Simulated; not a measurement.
# Cu: a trial structure relaxed, part 2 of 3

Aim: relax Cu from this start, diamond type (Fd-3m, No. 227), and see where it ends.

DFT r2SCAN, scalar-relativistic, plane waves, PAW. Earlier steps stand in the parts before.

## 3. A loose first relaxation

The input, input.yaml:

```yaml
crystal:
  lattice:
    - [0.0, 2.3559392742, 2.3559392742]
    - [2.3559392742, 0.0, 2.3559392742]
    - [2.3559392742, 2.3559392742, 0.0]
  atoms:
    - { symbol: Cu, position: [0.5, 0.5, 0.5] }
    - { symbol: Cu, position: [0.75, 0.75, 0.75] }
basis:
  ecutwfc: 500
kpoints:
  mp_grid: { grid: [6, 6, 6] }
hamiltonian:
  xc: r2scan
scf:
  occupations: { method: gaussian, width: 0.1 }
  lower_state_search: "off"
output:
  forces: true
  stress: true
  eigenvalues: true
relax:
  adjacent_minimum: "off"
  f_tol: 0.04
  max_steps: 70
  cell: { stress_tol: 0.4 }
```

The program printed:

```text
Warning: RAYON_NUM_THREADS=1 ignored (pool sized by the plan → 1); use --threads N
Engine: dft, aarch64-unknown-linux-gnu
[... 3 set-up lines as earlier in the session ...]
  parameter k0 = 0.174
  parameter k1 = 0.065
  parameter a1 = 4.9479
  exchange = r2scan_x(k0 = k0, k1 = k1, a1 = a1)
  correlation = r2scan_c
Crystal: 2 atoms, lattice volume = 26.153 Å³
Basis set: ecut = 500 eV, 645 PW (Γ), exchange–correlation on 100×100×100 points (64 copies of the dense FFT grid, shifted against one another)
Bands: 23, of which v1, the nominal top of the filled ones, is band 19 counted from 1 (18 counted from 0)
[... 2 set-up lines as earlier in the session ...]
k-points: 16 of 216
Non-local potential: Cu, projectors of the file, l = 0: 3, l = 1: 2, l = 2: 3, l = 3: 1
PAW form: soft (Blöchl's): semilocal exchange-correlation on the pseudo side does not see the compensation charge
PAW frozen core: Cu, regenerated for the run's functional (the file was generated under x = pbe(κ = 0.804, μ = 0.2195149727645171), c = pbe(β = 0.06672455060314922))
PAW one-centre angular grid: Cu, 590 points (default); XC on 160 Gauss nodes
Initial density: superposition of atomic densities (neutral atoms: chi_scale 0, normalization atom), corrected by the library's trained network
Initial wavefunctions: pseudopotential atomic-orbital guess
Functional: x = r2scan, c = r2scan; τ floored in thin density (d = 2e-4 eV/Å³)
SCF iter   1: F=-13259.008224 eV  HF=-13259.148109 eV  |F-HF|=1.40e-1  |Δ(HF+E_count)|=         —  Δρ=3.56e-2  dr2=1.78e-1  dr2_τ=4.22e-3  ethr=1.77e-3  ⟨swp⟩=5.2  Hψ=1473  notcnv=0
preconditioner: auto → LDOS  [insulator: Δε(μ)=0.224 eV  Ē_g=10.746 eV  σ=0.100 eV  W_gap=0.54  n_scr=14 (ndim 8)  ℏωp=34.1 eV  f_vac=0.015  D(μ)=1.26/eV (n_scr^D=14)  ε∞_Penn≈11.0  β→1.0]
SCF iter   2: F=-13258.420262 eV  HF=-13259.311311 eV  |F-HF|=8.91e-1  |Δ(HF+E_count)|=   1.63e-1  Δρ=7.23e-2  dr2=6.99e-1  dr2_τ=4.36e-3  ethr=4.68e-4  ⟨swp⟩=2.7  Hψ=950  notcnv=0  defer=1  recentre
SCF iter   3: F=-13259.105669 eV  HF=-13259.127549 eV  |F-HF|=2.19e-2  |Δ(HF+E_count)|=   1.84e-1  Δρ=1.30e-2  dr2=2.56e-2  dr2_τ=1.74e-4  ethr=4.68e-4  ⟨swp⟩=2.2  Hψ=868  notcnv=0  defer=1
SCF iter   4: F=-13259.122694 eV  HF=-13259.122617 eV  |F-HF|=7.68e-5  |Δ(HF+E_count)|=   4.93e-3  Δρ=5.85e-4  dr2=8.14e-5  dr2_τ=3.54e-6  ethr=6.74e-5  ⟨swp⟩=2.8  Hψ=765  notcnv=0  defer=1
SCF iter   5: F=-13259.122748 eV  HF=-13259.122739 eV  |F-HF|=9.34e-6  |Δ(HF+E_count)|=   1.22e-4  Δρ=1.52e-4  dr2=6.81e-6  dr2_τ=3.17e-7  ethr=2.14e-7  ⟨swp⟩=2.0  Hψ=537  notcnv=0  defer=1
SCF iter   6: F=-13259.122751 eV  HF=-13259.122751 eV  |F-HF|=1.24e-7  |Δ(HF+E_count)|=   1.23e-5  Δρ=4.35e-5  dr2=2.62e-7  dr2_τ=1.11e-9  ethr=1.79e-8  ⟨swp⟩=2.0  Hψ=541  notcnv=0  defer=1
SCF iter   7: F=-13259.122751 eV  HF=-13259.122751 eV  |F-HF|=1.95e-9  |Δ(HF+E_count)|=   2.56e-8  Δρ=2.12e-6  dr2=1.25e-9  dr2_τ=1.80e-11  ethr=2.63e-10  ⟨swp⟩=5.4  Hψ=1547  notcnv=0
SCF 1 converged in 7 iterations: F = -13259.122751 eV  dr2 = 1.25e-9
relax step   1: F+E_penalty+E_count = -13259.12275131 eV  Δ(F+E_penalty+E_count) = +0.000e0 eV  max|allowed force component| = 1.850e-17 eV/Å  Δτ_max = 0.0000 Å  P = +46.300 GPa  Ω = 26.153 Å³  (7 SCF iters, dr2 threshold 1.00e-7 eV, accepted)
Crystal: 2 atoms, lattice volume = 30.167 Å³
Basis set: ecut = 500 eV, 749 PW (Γ), exchange–correlation on 100×100×100 points (64 copies of the dense FFT grid, shifted against one another)
Initial density: handed on by an earlier stage of this run
Initial wavefunctions: those handed on with the density
iter 1 solved again at ethr=1.36e-3 eV; its pass at ethr=3.10e-3 eV (dr2=5.19e-1 eV) is discarded
SCF iter   1: F=-13259.430090 eV  HF=-13259.440257 eV  |F-HF|=1.02e-2  |Δ(HF+E_count)|=         —  Δρ=5.17e-2  dr2=5.19e-1  dr2_τ=5.16e-1  ethr=1.36e-3  ⟨swp⟩=1.0  Hψ=2326  notcnv=0
preconditioner: auto → LDOS  [insulator: Δε(μ)=0.152 eV  Ē_g=9.842 eV  σ=0.100 eV  W_gap=0.51  n_scr=14 (ndim 8)  ℏωp=31.7 eV  f_vac=0.040  D(μ)=1.40/eV (n_scr^D=14)  ε∞_Penn≈11.4  β→1.0]
SCF iter   2: F=-13255.271589 eV  HF=-13261.003951 eV  |F-HF|=5.73e0  |Δ(HF+E_count)|=    1.56e0  Δρ=1.78e-1  dr2=5.25e0  dr2_τ=1.91e-2  ethr=1.36e-3  ⟨swp⟩=3.6  Hψ=1046  notcnv=0  recentre
SCF iter   3: F=-13259.884046 eV  HF=-13259.883567 eV  |F-HF|=4.78e-4  |Δ(HF+E_count)|=    1.12e0  Δρ=6.63e-3  dr2=4.97e-3  dr2_τ=4.37e-5  ethr=1.36e-3  ⟨swp⟩=3.0  Hψ=986  notcnv=0
SCF iter   4: F=-13259.885155 eV  HF=-13259.884588 eV  |F-HF|=5.67e-4  |Δ(HF+E_count)|=   1.02e-3  Δρ=3.58e-3  dr2=1.57e-3  dr2_τ=9.12e-6  ethr=1.31e-5  ⟨swp⟩=2.0  Hψ=693  notcnv=0
SCF iter   5: F=-13259.884455 eV  HF=-13259.885867 eV  |F-HF|=1.41e-3  |Δ(HF+E_count)|=   1.28e-3  Δρ=3.00e-3  dr2=1.47e-3  dr2_τ=3.50e-6  ethr=4.13e-6  ⟨swp⟩=2.0  Hψ=597  notcnv=0
SCF iter   6: F=-13259.885612 eV  HF=-13259.885620 eV  |F-HF|=8.74e-6  |Δ(HF+E_count)|=   2.47e-4  Δρ=3.04e-4  dr2=1.48e-5  dr2_τ=7.16e-8  ethr=3.87e-6  ⟨swp⟩=2.1  Hψ=591  notcnv=0
SCF iter   7: F=-13259.885623 eV  HF=-13259.885627 eV  |F-HF|=4.33e-6  |Δ(HF+E_count)|=   6.92e-6  Δρ=1.71e-4  dr2=4.64e-6  dr2_τ=1.33e-8  ethr=3.90e-8  ⟨swp⟩=2.0  Hψ=672  notcnv=0
SCF iter   8: F=-13259.885626 eV  HF=-13259.885627 eV  |F-HF|=7.41e-7  |Δ(HF+E_count)|=   6.95e-7  Δρ=7.24e-5  dr2=8.56e-7  dr2_τ=7.35e-9  ethr=1.22e-8  ⟨swp⟩=1.2  Hψ=391  notcnv=0
SCF iter   9: F=-13259.885626 eV  HF=-13259.885627 eV  |F-HF|=7.47e-8  |Δ(HF+E_count)|=   1.15e-7  Δρ=2.16e-5  dr2=7.77e-8  dr2_τ=5.29e-10  ethr=5.26e-10  ⟨swp⟩=4.8  Hψ=1438  notcnv=0
SCF 2 converged in 9 iterations: F = -13259.885626 eV  dr2 = 7.77e-8
relax step   2: F+E_penalty+E_count = -13259.88562643 eV  Δ(F+E_penalty+E_count) = -7.629e-1 eV  max|allowed force component| = 1.156e-16 eV/Å  Δτ_max = 0.0000 Å  P = +18.372 GPa  Ω = 30.167 Å³  energy of the carried Pulay correction = -2.465e-3 eV  (9 SCF iters, dr2 threshold 2.00e-7 eV, accepted)
Crystal: 2 atoms, lattice volume = 33.544 Å³
Basis set: ecut = 500 eV, 869 PW (Γ), exchange–correlation on 100×100×100 points (64 copies of the dense FFT grid, shifted against one another)
iter 1 solved again at ethr=9.16e-4 eV; its pass at ethr=3.10e-3 eV (dr2=3.48e-1 eV) is discarded
SCF iter   1: F=-13259.828037 eV  HF=-13259.871171 eV  |F-HF|=4.31e-2  |Δ(HF+E_count)|=         —  Δρ=4.06e-2  dr2=3.48e-1  dr2_τ=2.65e-1  ethr=9.16e-4  ⟨swp⟩=1.1  Hψ=2297  notcnv=0
preconditioner: auto → LDOS  [insulator: Δε(μ)=0.312 eV  Ē_g=9.076 eV  σ=0.100 eV  W_gap=0.59  n_scr=14 (ndim 8)  ℏωp=30.1 eV  f_vac=0.089  D(μ)=1.57/eV (n_scr^D=14)  ε∞_Penn≈12.0  β→1.0]
SCF iter   2: F=-13256.710289 eV  HF=-13260.894689 eV  |F-HF|=4.18e0  |Δ(HF+E_count)|=    1.02e0  Δρ=1.43e-1  dr2=3.85e0  dr2_τ=1.35e-2  ethr=9.16e-4  ⟨swp⟩=3.4  Hψ=1026  notcnv=0  recentre
SCF iter   3: F=-13260.130861 eV  HF=-13260.129711 eV  |F-HF|=1.15e-3  |Δ(HF+E_count)|=   7.65e-1  Δρ=3.24e-3  dr2=1.70e-3  dr2_τ=4.09e-5  ethr=9.16e-4  ⟨swp⟩=3.0  Hψ=992  notcnv=0
SCF iter   4: F=-13260.130864 eV  HF=-13260.130338 eV  |F-HF|=5.26e-4  |Δ(HF+E_count)|=   6.27e-4  Δρ=2.01e-3  dr2=6.49e-4  dr2_τ=5.70e-6  ethr=4.47e-6  ⟨swp⟩=2.0  Hψ=717  notcnv=0
SCF iter   5: F=-13260.130546 eV  HF=-13260.131085 eV  |F-HF|=5.39e-4  |Δ(HF+E_count)|=   7.48e-4  Δρ=1.92e-3  dr2=6.46e-4  dr2_τ=1.01e-6  ethr=1.71e-6  ⟨swp⟩=2.0  Hψ=608  notcnv=0
SCF iter   6: F=-13260.130988 eV  HF=-13260.130998 eV  |F-HF|=9.53e-6  |Δ(HF+E_count)|=   8.74e-5  Δρ=2.61e-4  dr2=1.35e-5  dr2_τ=6.16e-8  ethr=1.70e-6  ⟨swp⟩=2.0  Hψ=593  notcnv=0
SCF iter   7: F=-13260.130993 eV  HF=-13260.130993 eV  |F-HF|=3.07e-7  |Δ(HF+E_count)|=   4.81e-6  Δρ=5.27e-5  dr2=5.83e-7  dr2_τ=5.91e-9  ethr=3.54e-8  ⟨swp⟩=2.6  Hψ=660  notcnv=0
SCF iter   8: F=-13260.130993 eV  HF=-13260.130993 eV  |F-HF|=1.06e-7  |Δ(HF+E_count)|=   1.32e-9  Δρ=2.93e-5  dr2=1.39e-7  dr2_τ=7.69e-10  ethr=5.26e-10  ⟨swp⟩=5.8  Hψ=1661  notcnv=0
SCF 3 converged in 8 iterations: F = -13260.130993 eV  dr2 = 1.39e-7
relax step   3: F+E_penalty+E_count = -13260.13099285 eV  Δ(F+E_penalty+E_count) = -2.454e-1 eV  max|allowed force component| = 4.857e-17 eV/Å  Δτ_max = 0.0000 Å  P = +6.106 GPa  Ω = 33.544 Å³  energy of the carried Pulay correction = -4.284e-3 eV  (8 SCF iters, dr2 threshold 2.00e-7 eV, accepted)
Crystal: 2 atoms, lattice volume = 35.521 Å³
Basis set: ecut = 500 eV, 893 PW (Γ), exchange–correlation on 100×100×100 points (64 copies of the dense FFT grid, shifted against one another)
iter 1 solved again at ethr=2.69e-4 eV; its pass at ethr=3.10e-3 eV (dr2=1.02e-1 eV) is discarded
SCF iter   1: F=-13260.081912 eV  HF=-13260.085456 eV  |F-HF|=3.54e-3  |Δ(HF+E_count)|=         —  Δρ=2.18e-2  dr2=1.05e-1  dr2_τ=7.33e-2  ethr=2.69e-4  ⟨swp⟩=2.0  Hψ=2326  notcnv=0
preconditioner: auto → LDOS  [insulator: Δε(μ)=0.345 eV  Ē_g=8.594 eV  σ=0.100 eV  W_gap=0.64  n_scr=14 (ndim 8)  ℏωp=29.2 eV  f_vac=0.114  D(μ)=1.76/eV (n_scr^D=14)  ε∞_Penn≈12.6  β→1.0]
SCF iter   2: F=-13259.203860 eV  HF=-13260.386661 eV  |F-HF|=1.18e0  |Δ(HF+E_count)|=   3.01e-1  Δρ=7.38e-2  dr2=1.08e0  dr2_τ=3.83e-3  ethr=2.69e-4  ⟨swp⟩=3.0  Hψ=1021  notcnv=0  recentre
SCF iter   3: F=-13260.174595 eV  HF=-13260.174334 eV  |F-HF|=2.60e-4  |Δ(HF+E_count)|=   2.12e-1  Δρ=1.93e-3  dr2=5.75e-4  dr2_τ=1.02e-5  ethr=2.69e-4  ⟨swp⟩=3.0  Hψ=991  notcnv=0  defer=1
SCF iter   4: F=-13260.174728 eV  HF=-13260.174637 eV  |F-HF|=9.06e-5  |Δ(HF+E_count)|=   3.03e-4  Δρ=1.32e-3  dr2=2.74e-4  dr2_τ=1.91e-6  ethr=1.51e-6  ⟨swp⟩=2.1  Hψ=641  notcnv=0  defer=1
SCF iter   5: F=-13260.174729 eV  HF=-13260.174827 eV  |F-HF|=9.88e-5  |Δ(HF+E_count)|=   1.90e-4  Δρ=8.30e-4  dr2=1.30e-4  dr2_τ=2.43e-7  ethr=7.20e-7  ⟨swp⟩=2.0  Hψ=605  notcnv=0  defer=1
SCF iter   6: F=-13260.174809 eV  HF=-13260.174815 eV  |F-HF|=6.07e-6  |Δ(HF+E_count)|=   1.22e-5  Δρ=1.86e-4  dr2=7.14e-6  dr2_τ=1.93e-8  ethr=3.42e-7  ⟨swp⟩=2.9  Hψ=682  notcnv=0  defer=1
SCF iter   7: F=-13260.174814 eV  HF=-13260.174814 eV  |F-HF|=1.86e-7  |Δ(HF+E_count)|=   1.04e-6  Δρ=3.75e-5  dr2=2.79e-7  dr2_τ=9.20e-10  ethr=1.88e-8  ⟨swp⟩=2.2  Hψ=526  notcnv=0  defer=1
SCF iter   8: F=-13260.174814 eV  HF=-13260.174814 eV  |F-HF|=1.33e-7  |Δ(HF+E_count)|=  6.53e-10  Δρ=2.85e-5  dr2=1.63e-7  dr2_τ=2.54e-10  ethr=5.26e-10  ⟨swp⟩=4.7  Hψ=1390  notcnv=0
SCF 4 converged in 8 iterations: F = -13260.174814 eV  dr2 = 1.63e-7
relax step   4: F+E_penalty+E_count = -13260.17481408 eV  Δ(F+E_penalty+E_count) = -4.382e-2 eV  max|allowed force component| = 3.238e-17 eV/Å  Δτ_max = 0.0000 Å  P = +1.419 GPa  Ω = 35.521 Å³  energy of the carried Pulay correction = -5.258e-3 eV  (8 SCF iters, dr2 threshold 2.00e-7 eV, accepted)
Crystal: 2 atoms, lattice volume = 36.232 Å³
Basis set: ecut = 500 eV, 941 PW (Γ), exchange–correlation on 100×100×100 points (64 copies of the dense FFT grid, shifted against one another)
iter 1 solved again at ethr=3.36e-5 eV; its pass at ethr=3.10e-3 eV (dr2=1.28e-2 eV) is discarded
SCF iter   1: F=-13260.166333 eV  HF=-13260.165974 eV  |F-HF|=3.60e-4  |Δ(HF+E_count)|=         —  Δρ=7.61e-3  dr2=1.31e-2  dr2_τ=8.48e-3  ethr=3.36e-5  ⟨swp⟩=2.0  Hψ=2271  notcnv=0
preconditioner: auto → LDOS  [insulator: Δε(μ)=0.328 eV  Ē_g=8.385 eV  σ=0.100 eV  W_gap=0.63  n_scr=14 (ndim 8)  ℏωp=28.9 eV  f_vac=0.131  D(μ)=1.72/eV (n_scr^D=14)  ε∞_Penn≈12.9  β→1.0]
SCF iter   2: F=-13260.073206 eV  HF=-13260.201978 eV  |F-HF|=1.29e-1  |Δ(HF+E_count)|=   3.60e-2  Δρ=2.41e-2  dr2=1.17e-1  dr2_τ=4.23e-4  ethr=3.36e-5  ⟨swp⟩=3.0  Hψ=939  notcnv=0  recentre
SCF iter   3: F=-13260.177725 eV  HF=-13260.177691 eV  |F-HF|=3.32e-5  |Δ(HF+E_count)|=   2.43e-2  Δρ=6.78e-4  dr2=7.02e-5  dr2_τ=1.22e-6  ethr=3.36e-5  ⟨swp⟩=2.6  Hψ=942  notcnv=0
SCF iter   4: F=-13260.177753 eV  HF=-13260.177747 eV  |F-HF|=5.57e-6  |Δ(HF+E_count)|=   5.58e-5  Δρ=4.94e-4  dr2=3.90e-5  dr2_τ=2.55e-7  ethr=1.85e-7  ⟨swp⟩=2.1  Hψ=563  notcnv=0
SCF iter   5: F=-13260.177763 eV  HF=-13260.177768 eV  |F-HF|=5.53e-6  |Δ(HF+E_count)|=   2.10e-5  Δρ=1.97e-4  dr2=7.61e-6  dr2_τ=1.87e-8  ethr=1.03e-7  ⟨swp⟩=2.0  Hψ=544  notcnv=0
SCF iter   6: F=-13260.177767 eV  HF=-13260.177768 eV  |F-HF|=1.95e-7  |Δ(HF+E_count)|=   6.45e-7  Δρ=3.20e-5  dr2=2.30e-7  dr2_τ=1.55e-9  ethr=2.00e-8  ⟨swp⟩=2.9  Hψ=712  notcnv=0
SCF iter   7: F=-13260.177768 eV  HF=-13260.177768 eV  |F-HF|=2.59e-9  |Δ(HF+E_count)|=   2.76e-8  Δρ=2.74e-6  dr2=1.71e-9  dr2_τ=3.70e-11  ethr=5.26e-10  ⟨swp⟩=4.9  Hψ=1551  notcnv=0
SCF 5 converged in 7 iterations: F = -13260.177768 eV  dr2 = 1.71e-9
relax step   5: F+E_penalty+E_count = -13260.17776760 eV  Δ(F+E_penalty+E_count) = -2.954e-3 eV  max|allowed force component| = 6.939e-18 eV/Å  Δτ_max = 0.0000 Å  P = +0.090 GPa  Ω = 36.232 Å³  energy of the carried Pulay correction = -5.594e-3 eV  (7 SCF iters, dr2 threshold 2.00e-7 eV, accepted)
Basis set: ecut = 500 eV, 941 PW (Γ), exchange–correlation on 120×120×120 points (64 copies of the dense FFT grid, shifted against one another)
Initial wavefunctions: pseudopotential atomic-orbital guess (no wavefunctions were taken with the density)
iter 1 solved again at ethr=2.77e-7 eV; its pass at ethr=3.10e-3 eV (dr2=1.05e-4 eV) is discarded
SCF iter   1: F=-13260.187171 eV  HF=-13260.174770 eV  |F-HF|=1.24e-2  |Δ(HF+E_count)|=         —  Δρ=1.87e-3  dr2=8.22e-5  dr2_τ=1.67e-4  ethr=2.77e-7  ⟨swp⟩=3.0  Hψ=2486  notcnv=0
preconditioner: auto → LDOS  [insulator: Δε(μ)=0.298 eV  Ē_g=8.342 eV  σ=0.100 eV  W_gap=0.60  n_scr=14 (ndim 8)  ℏωp=28.9 eV  f_vac=0.130  D(μ)=1.61/eV (n_scr^D=14)  ε∞_Penn≈13.0  β→1.0]
SCF iter   2: F=-13260.185725 eV  HF=-13260.187705 eV  |F-HF|=1.98e-3  |Δ(HF+E_count)|=   1.29e-2  Δρ=2.73e-3  dr2=1.56e-3  dr2_τ=6.12e-6  ethr=2.16e-7  ⟨swp⟩=2.0  Hψ=789  notcnv=0  recentre
SCF iter   3: F=-13260.186104 eV  HF=-13260.186897 eV  |F-HF|=7.93e-4  |Δ(HF+E_count)|=   8.08e-4  Δρ=2.32e-3  dr2=9.85e-4  dr2_τ=3.95e-5  ethr=2.16e-7  ⟨swp⟩=2.4  Hψ=762  notcnv=0
SCF iter   4: F=-13260.187319 eV  HF=-13260.187315 eV  |F-HF|=3.89e-6  |Δ(HF+E_count)|=   4.18e-4  Δρ=8.21e-5  dr2=2.35e-6  dr2_τ=2.33e-7  ethr=2.16e-7  ⟨swp⟩=2.0  Hψ=739  notcnv=0
SCF iter   5: F=-13260.187332 eV  HF=-13260.187332 eV  |F-HF|=5.88e-8  |Δ(HF+E_count)|=   1.71e-5  Δρ=2.30e-5  dr2=1.05e-7  dr2_τ=6.84e-9  ethr=6.20e-9  ⟨swp⟩=2.0  Hψ=544  notcnv=0
SCF iter   6: F=-13260.187332 eV  HF=-13260.187332 eV  |F-HF|=2.36e-9  |Δ(HF+E_count)|=   1.18e-7  Δρ=2.50e-6  dr2=1.24e-9  dr2_τ=6.27e-11  ethr=3.37e-12  ⟨swp⟩=3.4  Hψ=1527  notcnv=0
SCF 6 converged in 6 iterations: F = -13260.187332 eV  dr2 = 1.24e-9
relax step   6: F+E_penalty+E_count = -13260.18733215 eV  Δ(F+E_penalty+E_count) = -9.565e-3 eV  max|allowed force component| = 2.313e-17 eV/Å  Δτ_max = 0.0000 Å  P = +0.095 GPa  Ω = 36.232 Å³  stress off target by 9.48e-2 GPa  SCF on the basis re-selected at this cell (its energy is not comparable with the rows above)  (6 SCF iters)
basis re-selected at this cell: Δ(F+E_penalty+E_count) = -9.565e-3 eV, ΔP = +0.005 GPa vs the last step (what re-selecting the basis moved, of the pressure what is left beyond the Pulay correction that the steps carried, after the strain that the cell walked since its last selection, with what the two solves' SCF thresholds leave and, on support functions, any second-order correction that the steps lacked; it is no measure of the basis error at this ecutwfc). The dense FFT grid was sized anew with the basis: this SCF ran on 30×30×30 points, the steps before it on 25×25×25, so part of this shift can come from that change (see relax.cell in the input reference). This SCF's stress stands 9.48e-2 GPa from its target on what of the cell is left free (relax.cell.stress_tol is 4.00e-1 GPa) and its largest allowed force component is 2.31e-17 eV/Å (relax.f_tol is 4.00e-2 eV/Å): within both
SCF converged after 6 iterations
Free energy (F): -13260.187332 eV
Harris-Foulkes:  -13260.187332 eV  (|F-HF|=2.36e-9)
Internal energy: -13260.179236 eV  (E = F + TS)
E sigma→0 (E₀):  -13260.183284 eV
Entropy (-TS):   -0.008096 eV (-4.048 meV/atom)
Fermi energy:    9.203474 eV
--- Per-component energies (eV) ---
  E_band       = -1037.990067
  E_kinetic    = 599.358238
  E_local      = -10384.634695  (includes V_loc(G=0)·N_el)
  E_nonlocal   = 798.839204
  E_hartree    = 4585.714854
  E_xc         = -163.935042
  E_vxc        = -244.111058  (∫ρ·V_xc dr)
  E_paw        = -3363.975993  (= ΣΔE_a)
  E_vpaw       = -996.660134  (= ΣTr[D̂ρ^β])
  E_aug_tail   = 0.000291  (compensation charges beyond the density's cutoff)
  E_vtau       = 17.785863  (kinetic-family band-sum trace: ∫τ·v_τ [+ j·A + Jᵃ·Aᵃ] dr)
  E_ewald      = -5330.943876
  E_core_change = -0.602216  (= ΣΔE_core)
  E_smearing   = -0.008096  (= −TS)
  E_closure    = -0.000000  (closes the sum)
  Σ components = -13260.187332   (vs F -13260.187332, Δ=0.00e0)
--- Forces (eV/Å), atoms counted from 1 ---
  atom   1  Cu    -0.00000000    -0.00000000     0.00000000
  atom   2  Cu     0.00000000    -0.00000000     0.00000000
  max |Σ_I F_I| component: 2.78e-17 eV/Å
--- Stress (GPa, compression-positive) ---
        0.094801      -0.000000       0.000000
       -0.000000       0.094801       0.000000
        0.000000       0.000000       0.094801
  P = ⅓ Tr σ = 0.0948 GPa (0.948 kbar)
--- Band table (eV; the first three rows and the last of 16) ---
  k-point 0: bands = ["-106.9355", "-106.8892", "-62.8078", "-62.8078", "-62.8078", "-62.6943", "-62.6943", "-62.6943", "2.3222", "5.7971", "5.7971", "5.7971", "5.7998", "5.7998", "7.0293", "7.0293", "7.0293", "7.7165", "7.7165", "19.5483", "19.5483", "19.5483", "20.4037"]
  k-point 1: bands = ["-106.9332", "-106.8915", "-62.8104", "-62.8104", "-62.8059", "-62.6965", "-62.6917", "-62.6917", "2.7851", "5.6691", "5.6691", "5.8141", "5.9955", "5.9955", "6.9328", "7.0188", "7.0188", "7.7201", "7.7201", "15.3738", "18.1730", "18.1730", "21.0496"]
  k-point 2: bands = ["-106.9277", "-106.8970", "-62.8154", "-62.8154", "-62.8020", "-62.7010", "-62.6868", "-62.6868", "4.0184", "5.6939", "5.6939", "5.8777", "6.0350", "6.0350", "6.8362", "7.1091", "7.1091", "7.6941", "7.6941", "11.2279", "17.0467", "17.0467", "20.8943"]
  k-point 15: bands = ["-106.9123", "-106.9123", "-62.8278", "-62.8278", "-62.7516", "-62.7516", "-62.6747", "-62.6747", "5.4796", "5.4796", "5.8910", "5.8910", "6.3566", "6.3566", "6.7100", "6.7100", "7.8458", "7.8458", "9.6038", "9.6038", "11.7362", "11.7362", "20.1512"]
--- Relaxed structure (5 steps of the walk, 5 accepted, 1 SCFs on fresh bases) ---
  F+E_penalty+E_count = -13260.18733215 eV   max|allowed force component| = 2.313e-17 eV/Å   (the final SCF, on the basis selected at the relaxed cell)
  cell:  # Å, volume = 36.2324 Å³
    - [-1.4267042217267707e-33, 2.6263680679702675, 2.6263680679702675]
    - [2.6263680679702683, 1.8343339843584178e-33, 2.6263680679702675]
    - [2.6263680679702683, 2.6263680679702675, -5.60490923618515e-34]
  atoms:
    - { symbol: Cu, position: [0.5, 0.5, 0.5] }
    - { symbol: Cu, position: [0.75, 0.75, 0.75] }
```

It took 13 s on 1 thread of an Arm CPU, shared host; peak memory 0.41 GiB.

Relaxation path:

```csv
step,energy from step 1 (eV/cell),largest force component (eV/Å),pressure (GPa),volume (Å³)
1,0.0000,0.0000,46.30,26.15
2,-0.7629,0.0000,18.37,30.17
3,-1.0082,0.0000,6.11,33.54
4,-1.0521,0.0000,1.42,35.52
5,-1.0550,0.0000,0.09,36.23
6,-1.0646,0.0000,0.09,36.23
```

Step 1 is the start. Step 6 repeats the geometry before it on a plane-wave basis chosen anew for that cell, so its energy need not be comparable with the rows above.

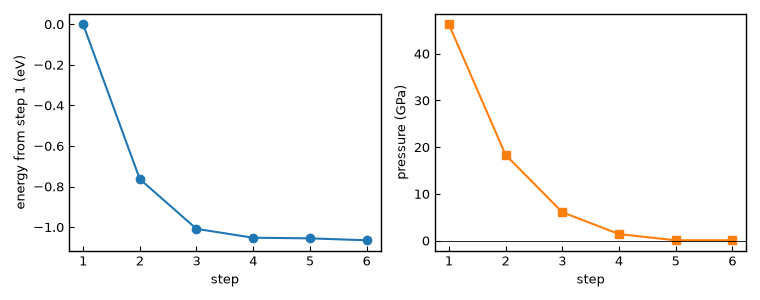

Energy and pressure along the relaxation.

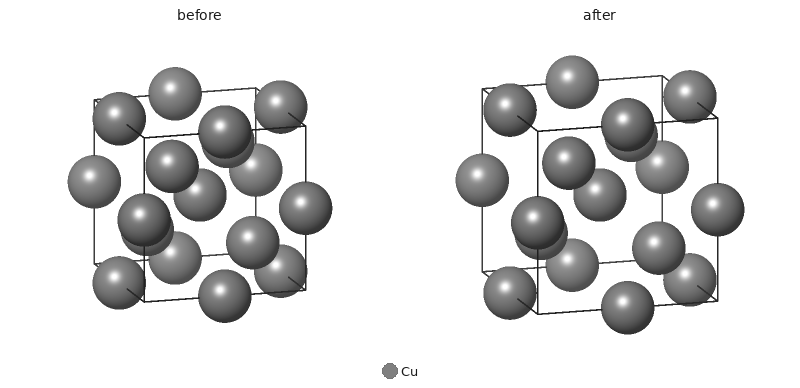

Before and after, at one scale.

Lengths and angles in the start's conventional setting:

|  | before | after | change |
| --- | --- | --- | --- |
| a (Å) | 4.712 | 5.253 | +11.5 % |
| b (Å) | 4.712 | 5.253 | +11.5 % |
| c (Å) | 4.712 | 5.253 | +11.5 % |
| volume (Å³/atom) | 13.08 | 18.12 | +38.5 % |
| shortest distance (Å) | 2.040 | 2.275 | +11.5 % |
| space group (0.01 Å) | Fd-3m | Fd-3m | same |

The run keeps the 48 symmetry operations of the start, so it could not have lowered the symmetry.

(Continued in part 3 of 3.)
